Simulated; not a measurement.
**CHBSi2: density, localisation and related maps**

Input

```
crystal:
  periodic: [false, false, false]
  atoms:
    - {symbol: C, position_ang: [-0.666878, -0.278128, -1.052988]}
    - {symbol: B, position_ang: [0.522175, -0.954788, -0.697091]}
    - {symbol: Si, position_ang: [-0.858260, -0.345864, 0.793042]}
    - {symbol: Si, position_ang: [1.345511, -1.549772, 0.911208]}
    - {symbol: H, position_ang: [-1.274127, 0.125282, -1.857930]}
basis:
  gaussian:
    orbitals: def2-TZVPD
hamiltonian:
  xc: {name: PBE0}
output:
  forces: true
  orbitals: {seedname: orbitals}
```

Launched as:

```sh
dft run input.yaml --threads 1 --pin off --max-ram 2610MiB --events-out events.jsonl --progress --plain --runs-dir runs
```

Geometry: PBE0-D3(BJ)/pcseg-1.

Method: isolated molecule in a Gaussian basis; Kohn-Sham density functional theory, functional PBE0.

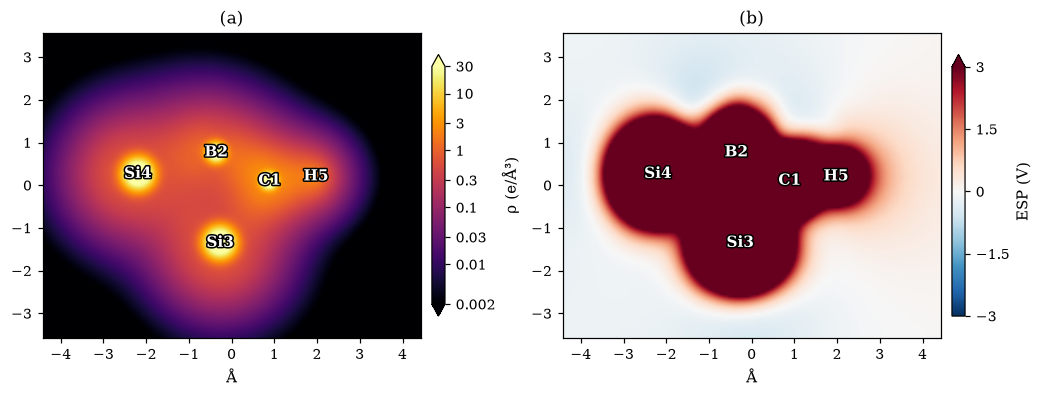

Figure 1. (a) electron density; (b) molecular electrostatic potential on the molecular plane.

Question: Read the bonding off the picture.

Answer:
- Atoms in the plane: C, B, Si and H.
- C–B (1.41 Å): the density is about 1.7 e/Å³ at the midpoint.
- C–Si (1.86 Å): the density is about 0.89 e/Å³ at the midpoint.
- Si–B (1.90 Å): ρ is about 0.83 e/Å³ halfway.
- C–H (1.09 Å): ρ is about 2 e/Å³ halfway.
- Si–B (2.12 Å): ρ at the midpoint is about 0.54 e/Å³.
- Outside the dense part of the molecule the potential is most negative (−0.6 V) near Si4.

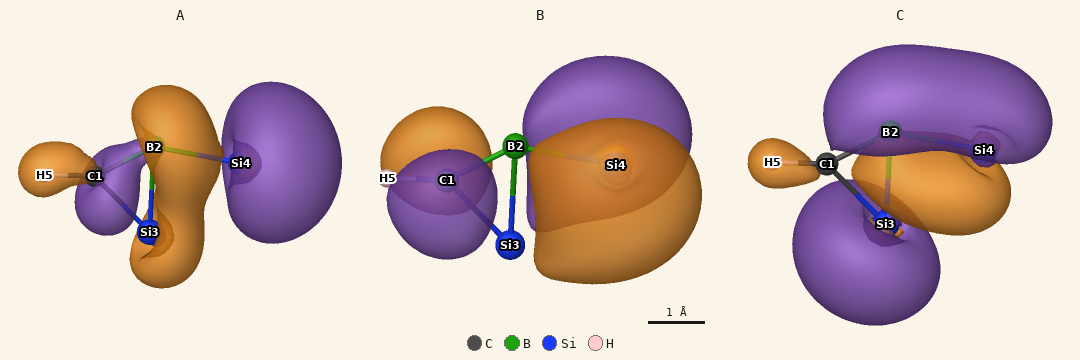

Figure 2. Three frontier orbitals at ±0.08 Å⁻³ᐟ² (orange and purple are the two phases), in no order.

Question: Order the three orbitals by energy and name them.

Answer: A is the HOMO−1 (−7.50 eV). It lies mainly on Si4 (about 65 %), B2 (about 15 %), Si3 (about 10 %) and C1 (about 5 %); it is symmetric in the molecular plane (an in-plane orbital: σ, lone-pair or in-plane π type). C is the HOMO (−6.37 eV). By Hirshfeld shares it lies mainly on Si3 (about 45 %), Si4 (about 25 %) and B2 (about 25 %); it is symmetric in the molecular plane (an in-plane orbital: σ, lone-pair or in-plane π type). B is the LUMO (−3.50 eV). It lies mainly on Si4 (about 60 %), C1 (about 20 %) and B2 (about 10 %); it changes sign across the molecular plane (π type); π-antibonding (a node) across C1–B2 and C1–Si3.

Question: What is the HOMO–LUMO gap?

Answer: 2.87 eV between the orbital energies.

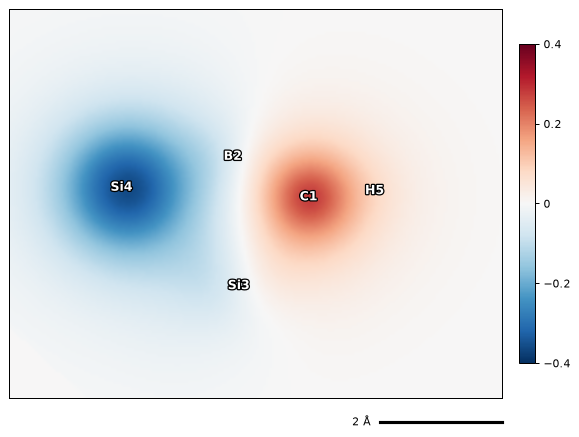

Figure 3. The LUMO on a plane 0.8 Å above the molecular plane (values in Å⁻³ᐟ²; the overall sign is arbitrary).

Question: Where does this orbital lie, and at what energy?

Answer: Its weight (Hirshfeld) is mainly on Si4 (about 60 %), C1 (about 20 %) and B2 (about 10 %); it changes sign across the molecular plane (π type); π-antibonding (a node) across C1–B2 and C1–Si3. Its energy is −3.50 eV.

Cost: the run behind this (5 atoms in its input) took 13 s on one thread of Intel Xeon at 2.5 GHz (Skylake/Cascade Lake). The host was shared with other jobs. The program was a development build.
